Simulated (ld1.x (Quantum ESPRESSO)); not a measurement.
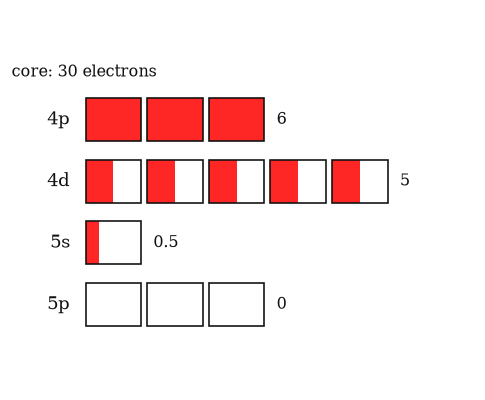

**Figure 1.** The valence shells of the reference configuration: a box for each of the 2l + 1 orbitals, shaded by the share of the shell that is filled, with the electron count at the right.

Pseudopotential generation for Mo

System: molybdenum (Mo, Z = 42), core [Ar] 3d10 4s2, reference valence 4p6 4d5 5s0.5 5p0 (an ion of charge +0.5), valence charge 12.
Method: PAW potential, BP86, fully relativistic, made with ld1.x (Quantum ESPRESSO) 7.5.

### Input
```
 &input
   title='Mo', zed=42., rel=2, dft='BP', iswitch=3,
   config='[Kr] 4d5 5s0.5 5p0', rel_dist='average',
   nld=5, rlderiv=3.00, eminld=-5.0, emaxld=5.0, deld=0.02
 /
 &inputp
   pseudotype=3, lpaw=.true., tm=.true., lloc=-1, rcloc=1.90,
   nlcc=.true., rcore=1.20,
   which_augfun='PSQ', rmatch_augfun_nc=.true.,
   file_pseudopw='Mo.UPF', file_wfcaegen='ae.wfc', file_wfcncgen='nc.wfc', file_beta='beta', file_chi='chi', file_wfcusgen='us.wfc'
 /
6
5S  1  0   0.50   0.00  2.50  2.75  0.0
5S  1  0   0.00   0.05  2.50  2.75  0.0
4P  2  1   6.00   0.00  1.80  2.05  0.0
5P  3  1   0.00   0.00  1.80  2.05  0.0
4D  3  2   5.00   0.00  1.40  1.85  0.0
4D  3  2   0.00  -0.05  1.40  1.85  0.0
 &test
   configts(1)='4p6 4d5 5s0.5 5p0'
 /
```

Launched with:
```bash
ld1.x < Mo.in > Mo.out
```

### The program's output
```
     Program LD1 v.7.5
     --------------------------- All-electron run ----------------------------

     Mo
     dirac relativistic calculation

     atomic number is 42.00
     dft =BP   lsd =0 sic =0 latt =0  beta=0.20 tr2=1.0E-14
     Exchange-correlation= BP
                           (   1   1   1   1   0   0   0)
     mesh =1229 r(mesh) = 100.71859 a.u. xmin = -7.00 dx = 0.01250
     1 Ry =  13.60569312 eV, c = 137.03599908

     n l j   nl                  e(Ry)          e(Ha)          e(eV)
     Spin orbit split results
     1 0 0.5 1S 1( 2.00)     -1456.8092      -728.4046    -19820.8990
     2 0 0.5 2S 1( 2.00)      -205.9178      -102.9589     -2801.6543
     2 1 0.5 2P 1( 2.00)      -189.4529       -94.7264     -2577.6380
     2 1 1.5 2P 1( 4.00)      -181.6169       -90.8084     -2471.0237
     3 0 0.5 3S 1( 2.00)       -35.2541       -17.6271      -479.6566
     3 1 0.5 3P 1( 2.00)       -28.9902       -14.4951      -394.4313
     3 1 1.5 3P 1( 4.00)       -27.7002       -13.8501      -376.8804
     4 0 0.5 4S 1( 2.00)        -4.9759        -2.4880       -67.7008
     4 1 0.5 4P 1( 2.00)        -3.2008        -1.6004       -43.5490
     4 1 1.5 4P 1( 4.00)        -3.0179        -1.5090       -41.0612
     3 2 1.5 3D 1( 4.00)       -16.6280        -8.3140      -226.2353
     3 2 2.5 3D 1( 6.00)       -16.3838        -8.1919      -222.9130
     4 2 1.5 4D 1( 2.00)        -0.5307        -0.2653        -7.2200
     4 2 2.5 4D 1( 3.00)        -0.5153        -0.2577        -7.0111
     5 0 0.5 5S 1( 0.50)        -0.5188        -0.2594        -7.0590
     5 1 0.5 5P 1( 0.00)        -0.2613        -0.1307        -3.5553
     5 1 1.5 5P 1( 0.00)        -0.2507        -0.1253        -3.4104
     Averaged results
     1 0     1S 1( 2.00)     -1456.8092      -728.4046    -19820.8990
     2 0     2S 1( 2.00)      -205.9178      -102.9589     -2801.6543
     2 1     2P 1( 6.00)      -184.2289       -92.1144     -2506.5618
     3 0     3S 1( 2.00)       -35.2541       -17.6271      -479.6566
     3 1     3P 1( 6.00)       -28.1302       -14.0651      -382.7307
     4 0     4S 1( 2.00)        -4.9759        -2.4880       -67.7008
     4 1     4P 1( 6.00)        -3.0789        -1.5394       -41.8905
     3 2     3D 1(10.00)       -16.4815        -8.2407      -224.2419
     4 2     4D 1( 5.00)        -0.5214        -0.2607        -7.0947
     5 0     5S 1( 0.50)        -0.5188        -0.2594        -7.0590
     5 1     5P 1( 0.00)        -0.2542        -0.1271        -3.4587

     final scf error:  1.8E-15 reached in  28 iterations

     Etot =   -8099.963603 Ry,   -4049.981801 Ha, -110205.619088 eV

     Ekin =    8399.069629 Ry,    4199.534814 Ha,  114275.163887 eV
     Encl =  -19558.785699 Ry,   -9779.392850 Ha, -266110.836081 eV
     Eh   =    3308.774171 Ry,    1654.387086 Ha,   45018.165990 eV
     Exc  =    -249.021704 Ry,    -124.510852 Ha,   -3388.112884 eV

     normalization and overlap integrals

     s(1S/1S) =  1.000000  <r> =   0.0352  <r2> =    0.0017  r(max) =   0.0229
     s(2S/2S) =  1.000000  <r> =   0.1534  <r2> =    0.0278  r(max) =   0.1303
     s(2P/2P) =  1.000000  <r> =   0.1307  <r2> =    0.0210  r(max) =   0.1015
     s(2P/2P) =  1.000000  <r> =   0.1353  <r2> =    0.0223  r(max) =   0.1054
     s(3S/3S) =  1.000000  <r> =   0.4287  <r2> =    0.2107  r(max) =   0.3819
     s(3P/3P) =  1.000000  <r> =   0.4233  <r2> =    0.2088  r(max) =   0.3724
     s(3P/3P) =  1.000000  <r> =   0.4339  <r2> =    0.2191  r(max) =   0.3819
     s(4S/4S) =  1.000000  <r> =   1.1074  <r2> =    1.3916  r(max) =   0.9874
     s(4P/4P) =  1.000000  <r> =   1.2170  <r2> =    1.7012  r(max) =   1.0511
     s(4P/4P) =  1.000000  <r> =   1.2485  <r2> =    1.7911  r(max) =   1.0777
     s(3D/3D) =  1.000000  <r> =   0.4133  <r2> =    0.2055  r(max) =   0.3206
     s(3D/3D) =  1.000000  <r> =   0.4168  <r2> =    0.2089  r(max) =   0.3246
     s(4D/4D) =  1.000000  <r> =   1.9303  <r2> =    4.6311  r(max) =   1.3838
     s(4D/4D) =  1.000000  <r> =   1.9567  <r2> =    4.7638  r(max) =   1.3838
     s(5S/5S) =  1.000000  <r> =   3.3790  <r2> =   13.0030  r(max) =   2.8572
     s(5P/5P) =  1.000000  <r> =   4.4196  <r2> =   22.5373  r(max) =   3.6687
     s(5P/5P) =  1.000000  <r> =   4.5349  <r2> =   23.7234  r(max) =   3.7615

     ------------------------ End of All-electron run ------------------------

     --------------------- Generating PAW atomic setup --------------------

      Generating local potential from pseudized AE potential:
      Matching radius rcloc =   1.9000

      Local pseudo, rcloc= 1.891 Estimated cut-off energy=     6.89 Ry

      Computing core charge for nlcc:

       r > 1.21 : true rho core
       r < 1.21 : rho core = a sin(br)/r    a=   3.17  b=   2.11

      Integrated core pseudo-charge :   2.65

     Fully relativistic calculation: |psi|^2

     Wfc 5S LC norm =  0.99996664 SC norm =  0.00003120 missing  0.00000216
     Speed at rcutus      0.470 a.u.,  v/c =  0.003430,  (v/c)^2 =  0.00001177

     Wfc 4P LC norm =  0.99975892 SC norm =  0.00024106 missing  0.00000001
     Speed at rcutus      0.419 a.u.,  v/c =  0.003060,  (v/c)^2 = -0.00000937

     Wfc 4P LC norm =  0.99976925 SC norm =  0.00023071 missing  0.00000005
     Speed at rcutus      0.408 a.u.,  v/c =  0.002980,  (v/c)^2 = -0.00000888

     Wfc 5P LC norm =  0.99998094 SC norm =  0.00001880 missing  0.00000027
     Speed at rcutus      0.333 a.u.,  v/c =  0.002430,  (v/c)^2 =  0.00000590

     Wfc 5P LC norm =  0.99998182 SC norm =  0.00001486 missing  0.00000332
     Speed at rcutus      0.300 a.u.,  v/c =  0.002191,  (v/c)^2 =  0.00000480

     Wfc 4D LC norm =  0.99989160 SC norm =  0.00010838 missing  0.00000002
     Speed at rcutus      0.965 a.u.,  v/c =  0.007045,  (v/c)^2 =  0.00004964

     Wfc 4D LC norm =  0.99989411 SC norm =  0.00010409 missing  0.00000180
     Speed at rcutus      0.969 a.u.,  v/c =  0.007070,  (v/c)^2 =  0.00004999
      Wfc-us  5S rcutus= 2.752  Estimated cut-off energy=     5.77 Ry
      Wfc-us  5S rcutus= 2.752  Estimated cut-off energy=     6.61 Ry
      Wfc-us  4P rcutus= 2.039  Estimated cut-off energy=    20.66 Ry
      Wfc-us  4P rcutus= 2.039  Estimated cut-off energy=    20.56 Ry
      Wfc-us  5P rcutus= 2.039  Estimated cut-off energy=    38.63 Ry
      Wfc-us  5P rcutus= 2.039  Estimated cut-off energy=    38.29 Ry
      Wfc-us  4D rcutus= 1.845  Estimated cut-off energy=    33.45 Ry
      Wfc-us  4D rcutus= 1.845  Estimated cut-off energy=    33.42 Ry
      Wfc-us  4D rcutus= 1.845  Estimated cut-off energy=    35.08 Ry
      Wfc-us  4D rcutus= 1.845  Estimated cut-off energy=    34.95 Ry

     Required augmentation: PSQ   radius:    2.750000

     Q pseudized with Bessel functions
     Expected ecutrho=     226.9197 due to l1=  2   l2=  2

 %%%%%%%%%%%%%%%%%%%%%%%%%%%%%%%%%%%%%%%%%%%%%%%%%%%%%%%%%%%%%%%%%%%%%%%%%%%%%%
     Error in routine new_paw_hamiltonian (1):
     negative rho
 %%%%%%%%%%%%%%%%%%%%%%%%%%%%%%%%%%%%%%%%%%%%%%%%%%%%%%%%%%%%%%%%%%%%%%%%%%%%%%

     stopping ...
```

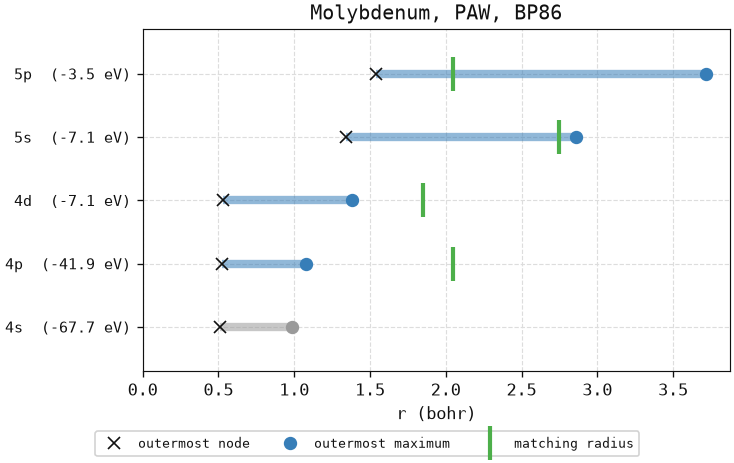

**Figure 2.** Outer shells of the all-electron reference atom: each bar runs from the outermost node (or the nucleus) to the outermost maximum of u(r); the tick is the radius chosen for the pseudo-wave. Shells without a tick have no pseudo-wave of their own. Levels, nodes and maxima are from ld1.x, scalar-relativistic.

- Radii against the shells: 4p: 2.05 bohr, outside the maximum; 4d: 1.85 bohr, outside the maximum; 5s: 2.75 bohr, between node and maximum; 5p: 2.05 bohr, between node and maximum.

### Outcome

| quantity | value |
| --- | --- |
| outcome | ended with an error |
| hardware | 1 CPU thread, shared host |

### Diagnosis

The generator stopped with the message “new_paw_hamiltonian: negative rho”. In words: the spherical valence density built from the smooth waves and the augmentation charge turned negative at some radius.

The calculation behind this lasted 0.2 s of wall time on one thread (processor not recorded).
